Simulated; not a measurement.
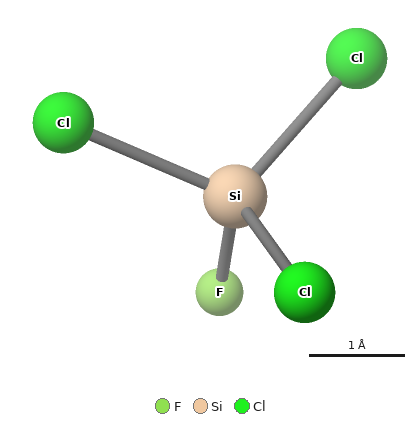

**Figure 1.** The input geometry (ball-and-stick view, seen at a tilt).

# Run report: SiCl3F, single-point calculation

- system: SiCl3F
- method: PBE/ANO-RCC-VDZP, RKS, sfX2C

The geometry comes from this level: PBE0-D4/def2-TZVP.

## Input file
```yaml
crystal:
  periodic: [false, false, false]
  atoms:
    - symbol: F
      position_ang: [0.865040, -0.916770, 1.050170]
    - symbol: Si
      position_ang: [0.034630, -0.036690, 0.042040]
    - symbol: Cl
      position_ang: [-1.606480, 0.640470, 0.993830]
    - symbol: Cl
      position_ang: [-0.482630, -1.187850, -1.527970]
    - symbol: Cl
      position_ang: [1.189430, 1.500840, -0.558060]
basis:
  gaussian:
    orbitals: ANO-RCC-VDZP.json
total_charge: 0
hamiltonian:
  xc: pbe
```

Run as:
```bash
dft run run.yaml --threads 1 --pin off --max-ram 3480MiB --events-out events.jsonl --progress --plain --runs-dir runs
```

## What the program printed
```
Functional definition: PBE
  name "PBE"
  parameter kappa = 0.804
  parameter beta = 0.06672455060314922
  exchange = pbe_x(kappa = kappa, mu = beta*pi^2/3)
  correlation = pbe_c(beta = beta)
930 factors; integrals over basis functions are off by at most 3.9e-4 eV
mean field evaluation 1: about -48282.2872 eV, gradient 3.4e1 eV
mean field evaluation 2: about -48275.1390 eV, gradient 7.6e1 eV
mean field evaluation 4: about -48284.4342 eV, gradient 1.4e0 eV
mean field evaluation 8: about -48284.4378 eV, gradient 4.8e-2 eV
mean field -48284.43783867 eV, -1774.4203622036 hartree, gradient 4.4e-5 eV, S^2 0.000000; 0 other end points of the search recorded, 0 dependent functions left out
reference -48284.43789940 eV, -1774.4203644355 hartree; 37, 37 occupied and 49, 49 virtual orbitals, 930 factors
Total energy: -48284.43789940 eV, -1774.4203644355 hartree
Relativity: scalar
```

## Summary

```tsv
quantity	value
outcome	converged
total energy	−1774.420364 hartree
basis functions	86
SCF solution under orbital rotations	stable
hardware	1 thread of Arm Neoverse V2, 24 GiB of memory available, shared host
wall time	8.1 s
peak memory	0.13 GiB
```
